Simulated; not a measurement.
# Native defects of InP and their charge

Native defects in InP (F4̄3m): an In interstitial (In_i), placed in a void with 4 neighbours; an In vacancy (V_In); a P vacancy (V_P). All were run with HSE06, at geometries from r²SCAN. Each line is the lowest formation energy of one defect, its slope the charge, its dots the transition levels.

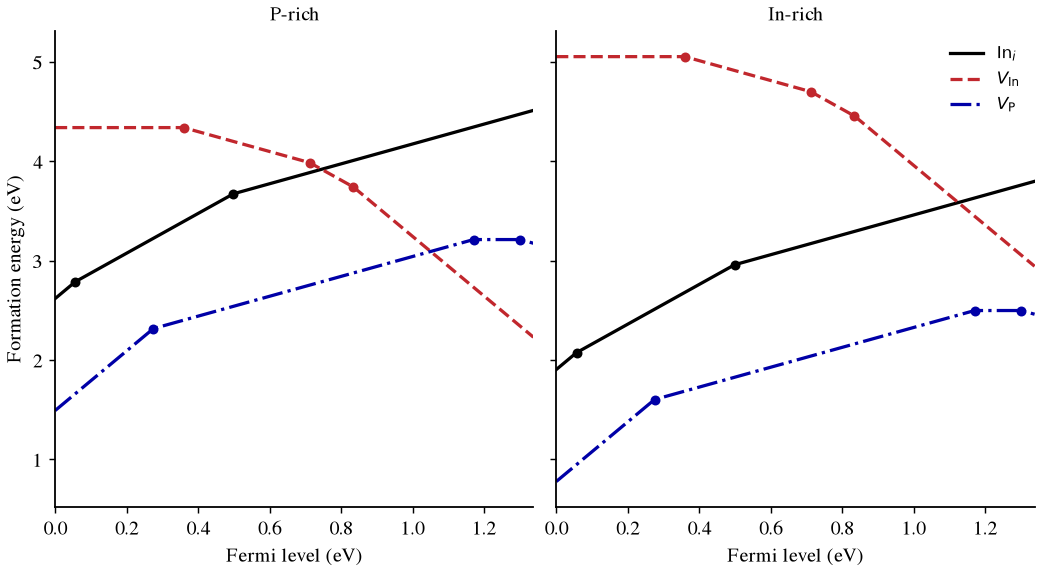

Under P-rich conditions the cheapest of these three at the valence edge is V_P (+3, 1.49 eV) and at the conduction edge V_In (−3, 2.23 eV). The cheapest positive and the cheapest negative defect cost the same with the Fermi level 1.05 eV above the valence edge; with these defects alone it would settle close to there. Under In-rich conditions the cheapest of these three at the valence edge is V_P (+3, 0.78 eV), and it stays so at the conduction edge (−1, 2.46 eV). Antisites weren't run.

```
defect  charge states  transition levels above the valence edge (eV)
  In_i        +3 to 0                +3/+2 at 0.06 and +2/+1 at 0.50
  V_In       +1 to −3  0/−1 at 0.36, −1/−2 at 0.71 and −2/−3 at 0.83
   V_P       +3 to −1   +3/+1 at 0.27, +1/0 at 1.17 and 0/−1 at 1.30
```

Charged states carry finite-size corrections of up to 1.87 eV. Levels within about 0.2 eV of a band edge can't be told from shallow ones in a cell of 54 atoms. The gap is 1.34 eV in HSE06. Compounds other than the host aren't considered in these limits.

Values given without a source come from calculations.

Measured cost of this study's runs, whether or not they are used above, on shared hosts:

| run | level | formula | atoms | charge | k-mesh | cutoff | hardware | runs | wall time |
| --- | --- | --- | --- | --- | --- | --- | --- | --- | --- |
| SCF and fields at the nuclei | HSE06, spin-polarised | In28P27 | 55 | 0 to +2 | 2×2×2 | 420 eV | 1 × NVIDIA GB200 (shared by up to 2 runs) with 32 threads of Arm Neoverse V2 | 2 | 51 to 67 s each |
| SCF | HSE06 | In28P27 | 55 | +1 to +3 | 2×2×2 | 420 eV | 1 × NVIDIA GB200 (shared by up to 2 runs) with 32 threads of Arm Neoverse V2 | 2 | 29 to 33 s each |
| SCF and bands | HSE06 | InP | 2 | 0 | 6×6×6 | 420 eV | 1 × NVIDIA GB200 (shared by up to 2 runs) with 32 threads of Arm Neoverse V2 | 3 | 25 to 28 s each |
| place-levels (post-processing) | HSE06 | In28P27 | 55 | 0 | – | – | 32 threads of Arm Neoverse V2 | 1 | 0.22 s |
| SCF | HSE06 | In26P27 | 53 | -3 to +1 | 2×2×2 | 420 eV | 1 × NVIDIA GB200 (shared by up to 2 runs) with 32 threads of Arm Neoverse V2 | 3 | 22 to 54 s each |
| SCF and fields at the nuclei | HSE06, spin-polarised | In26P27 | 53 | -2 to +1 | 2×2×2 | 420 eV | 1 × NVIDIA GB200 (shared by up to 2 runs) with 32 threads of Arm Neoverse V2 | 6 | 46 to 72 s each |
| place-levels (post-processing) | HSE06 | In26P27 | 53 | 0 | – | – | 32 threads of Arm Neoverse V2 | 1 | 0.44 s |
| SCF | HSE06 | In27P26 | 53 | -1 to +3 | 2×2×2 | 420 eV | 1 × NVIDIA GB200 (shared by up to 2 runs) with 32 threads of Arm Neoverse V2 | 3 | 20 to 21 s each |
| SCF and fields at the nuclei | HSE06, spin-polarised | In27P26 | 53 | 0 to +2 | 2×2×2 | 420 eV | 1 × NVIDIA GB200 (shared by up to 2 runs) with 32 threads of Arm Neoverse V2 | 2 | 42 to 43 s each |
| place-levels (post-processing) | HSE06 | In27P26 | 53 | 0 | – | – | 32 threads of Arm Neoverse V2 | 1 | 0.25 s |

Each time is that of one step. Some steps read the files of earlier runs, which need not all be listed here.
